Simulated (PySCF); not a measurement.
**HOPSi (SMILES O1[Si]#[PH]1): density, localisation and related maps**

Input file:

```
# O1[Si]#[PH]1
import pyscf.grad
from pyscf import gto, dft

mol = gto.M(
    atom='input.xyz',
    max_memory=3720,
    basis='def2-tzvpd',
    verbose=3,
    charge=0,
)

myscf = dft.RKS(mol)
myscf.xc = 'pbe0'
myscf = myscf.density_fit(auxbasis='def2-universal-jkfit')
myscf.max_cycle = 100
myscf.grids.level = 3
myscf.conv_tol = 1e-09
myscf.kernel()
if not myscf.converged:
    myscf = myscf.newton().run(myscf.mo_coeff, myscf.mo_occ)

e_final = myscf.e_tot
print('Final energy', e_final)
grad = myscf.Gradients().kernel()
dip = myscf.dip_moment()
pop, q = myscf.mulliken_pop()
```

Launched as:

```sh
OMP_NUM_THREADS=2 python input.py
```

Geometry: B3LYP-D3(BJ)/6-311G**.

The calculation used Gaussian-basis quantum chemistry of an isolated molecule with PySCF, energy and nuclear gradient, functional PBE0 (PySCF).

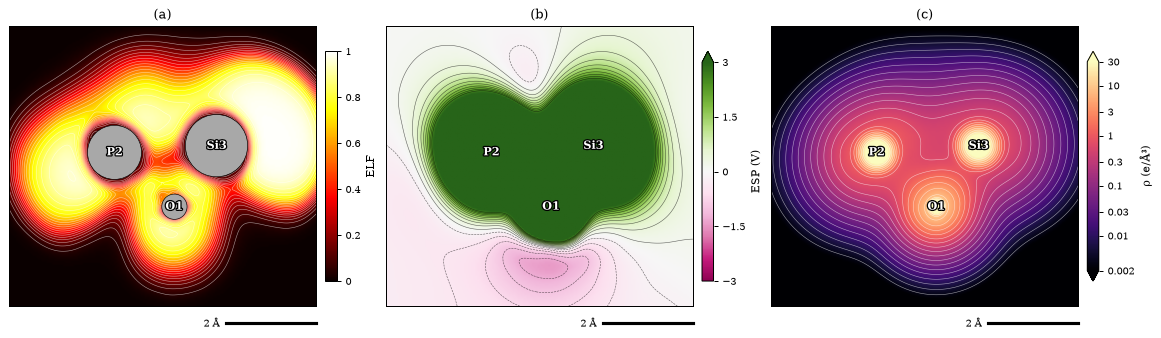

Figure 1. (a) electron localisation function; (b) electrostatic potential; (c) total electron density on the plane of atoms O1, P2 and Si3. Grey discs cover the atomic cores in the ELF map.

Question: Interpret the plot.

Answer: Atoms in the plane: O, P and Si. Si–O (1.65 Å): the density is about 1.2 e/Å³ at the midpoint; the ELF peaks at about 0.85 between the atoms: a shared but strongly polarised pair. P–O (1.80 Å): ρ is about 0.97 e/Å³ halfway, with its minimum of 0.83 e/Å³ about 0.7 Å from P; the ELF peaks at about 0.80 between the atoms (a polar covalent bond). Si–P (2.28 Å): ρ at the midpoint is about 0.58 e/Å³; the ELF peaks at about 0.65 between the atoms. The ELF also peaks beside O1, P2 and Si3, away from the bonds: lone-pair regions. In this plane, outside the dense part of the molecule, the potential is most negative (−1.5 V) near O1.

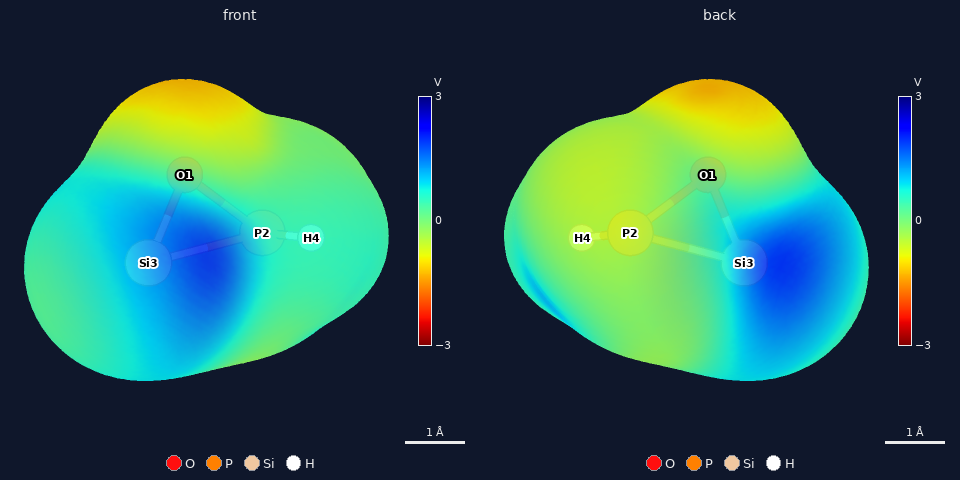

Figure 2. The electrostatic potential painted on the density surface at 0.002 e/bohr³, seen from the front and from behind; the colour scale runs from red (negative) to blue (positive).

Question: Where is the surface potential most negative and most positive?

Answer: The most negative region (about −1.3 V) lies over O1, the most positive (about +2.0 V) over Si3. O1 is a likely acceptor of a hydrogen bond.

Question: What dipole moment does the calculation give?

Answer: Its dipole moment is 1.75 D.

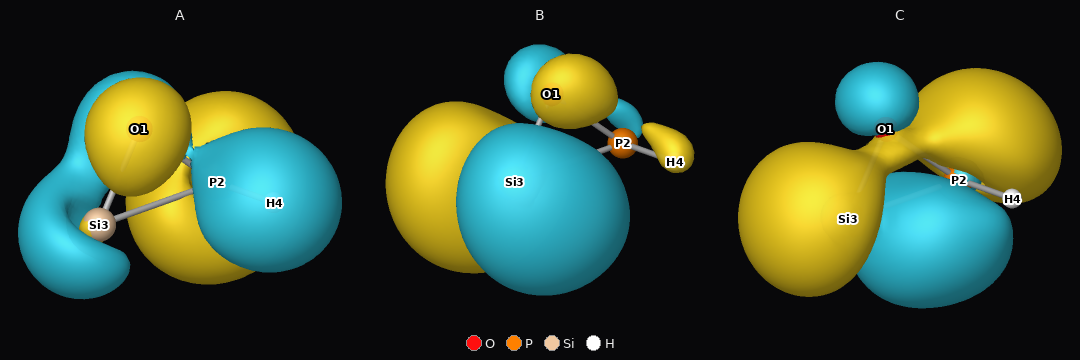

Figure 3. Three frontier orbitals at ±0.08 Å⁻³ᐟ² (yellow and cyan are the two phases), in no order.

Question: Order the three orbitals by energy and name them.

Answer: A is the HOMO−1 (−8.04 eV). It lies mainly on P2 (about 55 %), O1 (about 20 %), H4 (about 15 %) and Si3 (about 10 %). C is the HOMO (−6.66 eV). By Hirshfeld shares it lies mainly on P2 (about 55 %), Si3 (about 35 %) and O1 (about 10 %). B is the LUMO (−2.54 eV). Its weight (Hirshfeld) is mainly on Si3 (about 85 %) and O1 (about 10 %).

Question: What is the HOMO–LUMO gap?

Answer: 4.12 eV between the orbital energies.

The PySCF run behind this (4 atoms in its input) took 6.9 s of wall time on 2 threads of Arm Neoverse V2. The host was shared with other jobs.
